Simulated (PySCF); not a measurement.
# NMR shielding calculation, with input and output: C₇H₁₁BSi

System: C₇H₁₁BSi.
Method: GIAO PBE0/pcSseg-1 NMR shielding, non-relativistic, gas phase (PySCF 2.14.0).

The geometry comes from this level: GFN2-xTB. It belongs to a series of runs on one base structure; here: constitutional isomer. Figures and captions count atoms from 1; the log counts them from 0 in places.

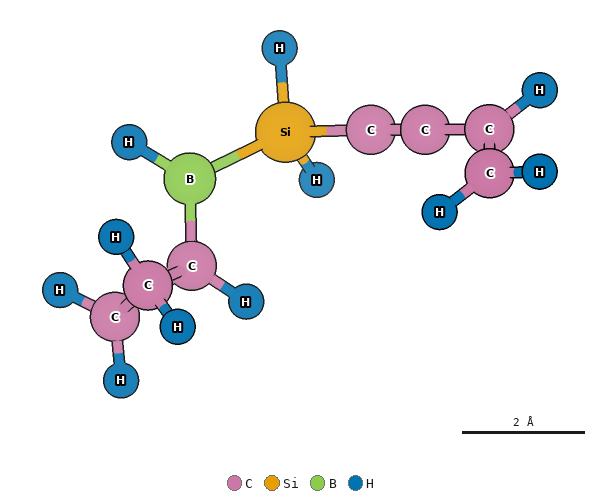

The structure (ball-and-stick view, seen at a tilt). Bond lengths as drawn: B–C 1.54 Å, B–H 1.18 Å, B–Si 1.96 Å, C–C 1.21 to 1.53 Å, C–H 1.08 to 1.09 Å, C–Si 1.86 Å and H–Si 1.48 Å.

**Results in brief**

| quantity | value |
| --- | --- |
| outcome | converged |
| total energy | −587.035640 hartree |
| HOMO | −6.93 eV |
| LUMO | −1.99 eV |
| dipole moment | 2.18 D |
| isotropic shielding, C | 50.1 to 169.4 ppm |
| isotropic shielding, Si | 454.5 ppm |
| isotropic shielding, B | −1.0 ppm |
| isotropic shielding, H | 23.3 to 30.5 ppm |
| hardware | 1 CPU thread, shared host |
| wall time | 60 s |
| peak memory | 1 GiB |

**Input file**
```
{"job": {"kind": "nmr", "xc": "PBE0", "basis": "pcSseg-1"}, "charge": 0, "multiplicity": 1}
C      3.682364    -0.366863     1.694453
C      3.751345    -0.245569     0.372449
C      2.618372    -0.107881    -0.456145
C      1.657695     0.002530    -1.184221
Si     0.145681     0.174581    -2.246753
B     -1.382973     0.692235    -1.129774
C     -1.860134    -0.223152     0.010769
C     -2.352118     0.396397     1.316477
C     -3.330002    -0.249679     0.417211
H      2.737092    -0.362770     2.211965
H      4.566527    -0.474160     2.299646
H      4.706718    -0.249361    -0.139701
H      0.555029     1.101558    -3.321574
H      0.006507    -1.145337    -2.901233
H     -1.964218     1.702632    -1.287517
H     -1.360713    -1.177197     0.158385
H     -2.352560     1.473465     1.390202
H     -2.070274    -0.102710     2.231369
H     -3.746369    -1.206551     0.695409
H     -4.013116     0.378512    -0.134454
```

The first line tells a small driver script what to run in PySCF; the rest is the geometry in Å.

Command:
```bash
OMP_NUM_THREADS=1 python <driver script> task.json out
```

**What the program printed**
```
coarse grid: 17136 points
cycle   1  E = -586.9278804824  dE =  1.063e+00  |g| = 4.376e-01  |ddm| = 4.182e+00
cycle   2  E = -586.9229433547  dE =  4.937e-03  |g| = 4.636e-01  |ddm| = 9.885e-01
cycle   3  E = -586.9786089246  dE = -5.567e-02  |g| = 1.157e-01  |ddm| = 5.695e-01
cycle   4  E = -586.9811605729  dE = -2.552e-03  |g| = 5.920e-02  |ddm| = 1.242e-01
cycle   5  E = -586.9820215321  dE = -8.610e-04  |g| = 1.623e-02  |ddm| = 5.498e-02
cycle   6  E = -586.9820868123  dE = -6.528e-05  |g| = 3.402e-03  |ddm| = 1.533e-02
cycle   7  E = -586.9820895230  dE = -2.711e-06  |g| = 1.303e-03  |ddm| = 4.053e-03
final grid: 160688 points
cycle   8  E = -587.0356196160  dE = -4.125e-05  |g| = 8.783e-03  |ddm| = 5.266e-02
cycle   9  E = -587.0356068997  dE =  1.272e-05  |g| = 1.126e-02  |ddm| = 1.705e-02
cycle  10  E = -587.0356395690  dE = -3.267e-05  |g| = 1.752e-03  |ddm| = 9.941e-03
cycle  11  E = -587.0356403808  dE = -8.119e-07  |g| = 5.619e-04  |ddm| = 1.981e-03
cycle  12  E = -587.0356404515  dE = -7.071e-08  |g| = 2.032e-04  |ddm| = 5.257e-04
cycle  13  E = -587.0356404612  dE = -9.641e-09  |g| = 6.820e-05  |ddm| = 2.085e-04
cycle  14  E = -587.0356404623  dE = -1.147e-09  |g| = 1.525e-05  |ddm| = 6.163e-05
cycle  15  E = -587.0356404624  dE = -6.469e-11  |g| = 2.344e-06  |ddm| = 1.975e-05
```

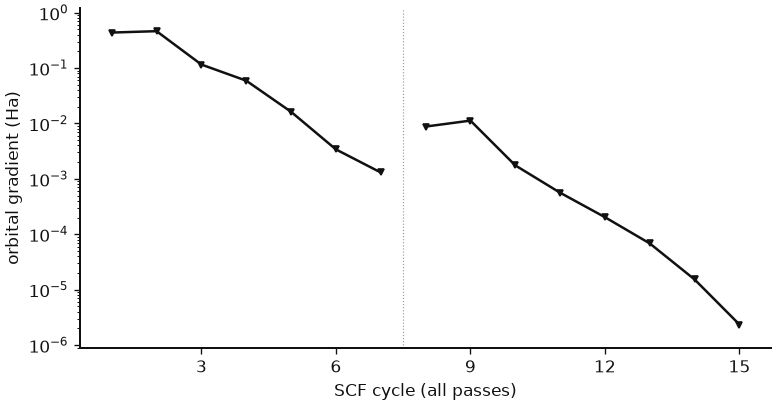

Convergence of the self-consistent field: orbital gradient against the SCF cycle. The dotted line marks the change from a coarse to the final integration grid. The first 7 cycles use a coarse grid, the final grid takes over at cycle 8, and the field converges after 15 cycles in all.

```
converged SCF energy = -587.0356404624

GIAO shielding tensors (ppm)
atom      isotropic    diamagn.    paramagn.     s11        s22        s33       span
  0 C       50.093     258.460    -208.367    -75.996     61.693    164.582    240.578
  1 C       61.072     264.449    -203.376    -51.712     72.886    162.043    213.754
  2 C       72.060     264.541    -192.481    -31.132    -27.798    275.110    306.242
  3 C       90.507     261.979    -171.472     23.041     33.959    214.521    191.481
  4 Si     454.461     882.289    -427.828    424.692    467.780    470.912     46.220
  5 B       -0.987     197.439    -198.426   -100.771    -29.653    127.464    228.234
  6 C      159.136     250.845     -91.709     93.279    182.216    201.913    108.635
  7 C      169.365     249.957     -80.592    143.076    176.907    188.111     45.035
  8 C      169.046     258.235     -89.189    142.491    175.852    188.797     46.306
  9 H       25.681      35.861     -10.180     22.457     24.909     29.676      7.219
 10 H       25.889      27.808      -1.919     23.090     25.565     29.011      5.921
 11 H       25.592      27.267      -1.675     22.810     26.061     27.905      5.095
 12 H       27.218      28.384      -1.166     23.634     25.462     32.558      8.924
 13 H       27.084      28.974      -1.890     24.729     25.089     31.435      6.706
 14 H       23.288      32.320      -9.031     13.812     27.215     28.838     15.027
 15 H       29.812      35.723      -5.911     23.909     28.676     36.851     12.942
 16 H       30.455      31.639      -1.184     25.224     26.950     39.190     13.966
 17 H       30.199      31.771      -1.572     25.137     26.649     38.811     13.674
 18 H       30.222      31.154      -0.931     24.729     26.824     39.114     14.385
 19 H       30.469      31.047      -0.578     24.689     27.230     39.487     14.798
```

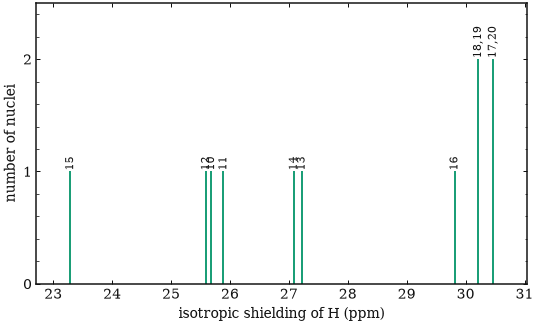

Isotropic shieldings of the hydrogen nuclei in this fixed geometry, labelled by atom number; shielding grows to the right, so chemical shift grows to the left. The least shielded is H15 (23.3 ppm), the most shielded H20 (30.5 ppm).

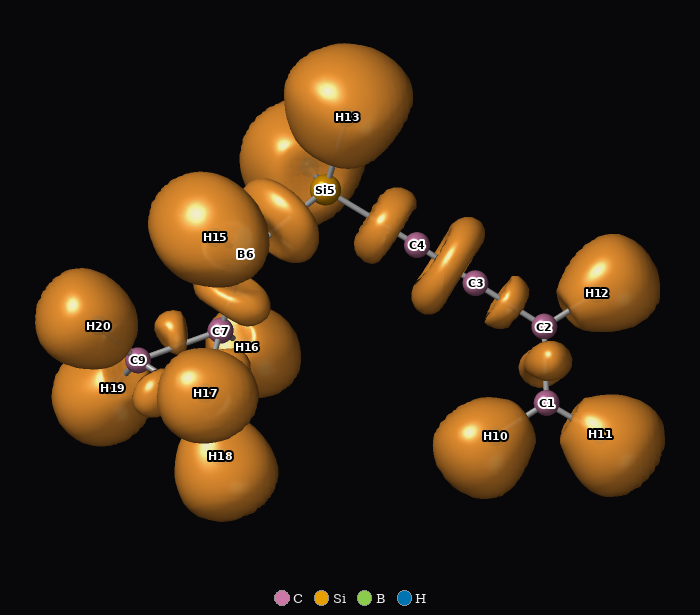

Isosurface of the electron localisation function at 0.8 (orange), seen face on. Only the valence region is drawn (cores and ρ < 0.01 e/Å³ removed). The ELF exceeds this value in one region between bonded B–C atoms (shared pairs), one region between bonded B–Si atoms (shared pairs), six regions between bonded C–C atoms (shared pairs), one region between bonded C–Si atoms (shared pairs) and eleven regions around hydrogen nuclei. Profiles from the grid: C–C (1.21 Å): the ELF peaks at about 0.85 between the atoms; a double or triple bond.

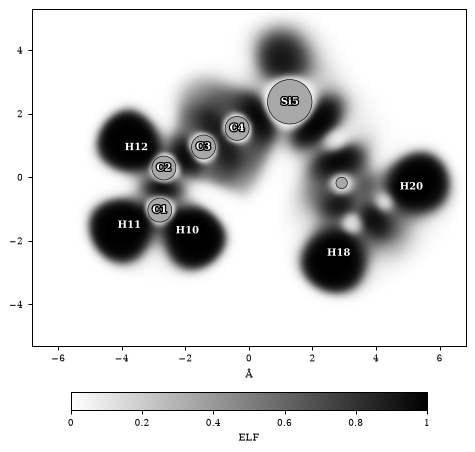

ELF on the plane of atoms C2, C1 and H11. Grey discs, where drawn, cover atomic cores. C–C (1.21 Å): the ELF peaks at about 0.85 between the atoms (a double or triple bond). C–C (1.33 Å): the ELF peaks at about 0.95 between the atoms (a multiple bond by its length, whose ELF region spreads away from the axis).

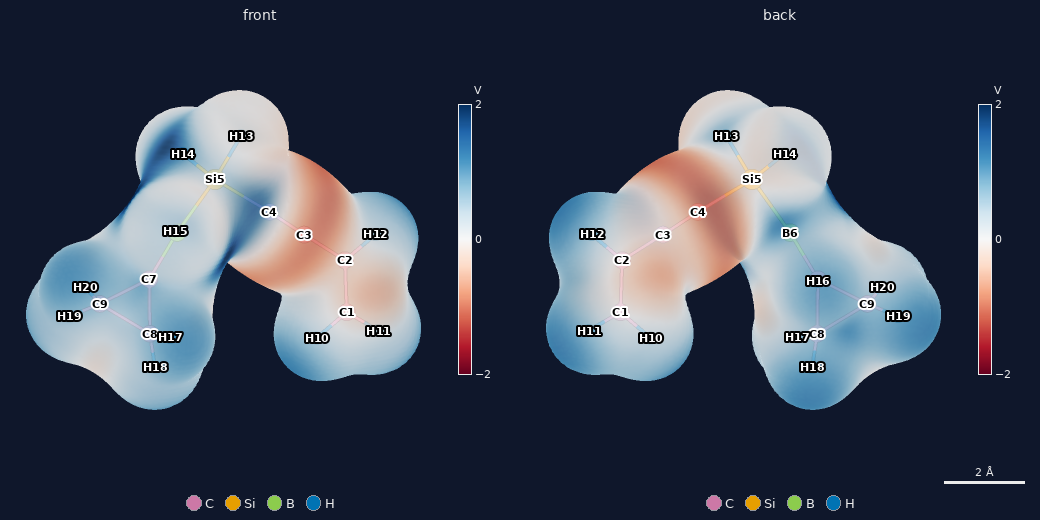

The molecular electrostatic potential painted on the density surface at 0.004 e/bohr³, seen at a tilt and from behind; the colour scale runs from red (negative) to blue (positive).

Hardware: one thread of Arm Neoverse V1. The machine was shared with other jobs.
